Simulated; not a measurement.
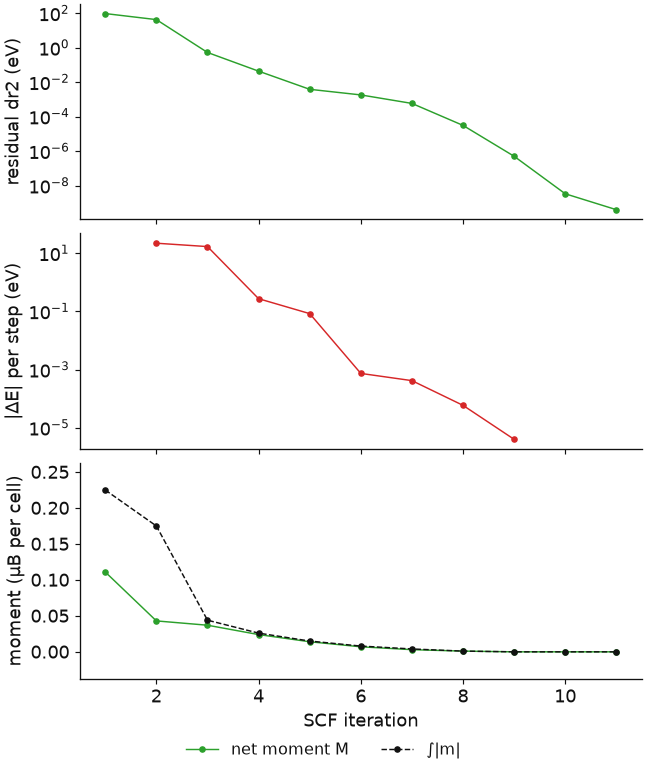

The plot shows the SCF iterations of a calculation: density residual dr2, step-to-step change of the Harris–Foulkes energy, magnetic moments. Energy differences below 3 × 10⁻⁶ eV aren't drawn. dr2 is the charge part; the magnetisation has a residual of its own.

PtSe (2 atoms in the cell, total charge −4), run with an electronic-structure code.

```
crystal:
  lattice:
    - [0.0, 2.6058892385, 2.6058892385]
    - [2.6058892385, 0.0, 2.6058892385]
    - [2.6058892385, 2.6058892385, 0.0]
  atoms:
    - { symbol: Pt, position: [0.5, 0.5, 0.5], spin: 2.0 }
    - { symbol: Se, position: [0.0, 0.0, 0.0] }
basis:
  ecutwfc: 420
  ecutrho_ratio: 4
kpoints:
  mp_grid: { grid: [10, 10, 10] }
hamiltonian:
  xc: pbesol
scf:
  occupations: { method: gaussian, width: 0.05 }
  max_iter: 75
output:
  forces: true
  stress: true
magnetization:
  spin_polarized: true
total_charge: -4
```

Launched with:
```bash
dft run input.yaml --threads 4 --pin off --max-ram 4096MiB --backend cpu --events-out ev --progress --plain --runs-dir out
```

Question: Did the calculation converge?

Answer: It converged, after 11 iterations. The residual falls at every step.

Question: What happens to the magnetisation?

Answer: The net moment goes from 0.11 to 0.00 μB per cell. ∫|m| ends at 0.0 μB, so the magnetism dies out.

Question: Is anything amiss with this input?

Answer: The input holds a fault (a charge that the system can't hold). The SCF closed all the same, which doesn't make the results meaningful for the real system.

Timing: the run behind this (2 atoms in its input) took 3.8 s of wall time on 4 threads (processor not recorded). The program was a development build.
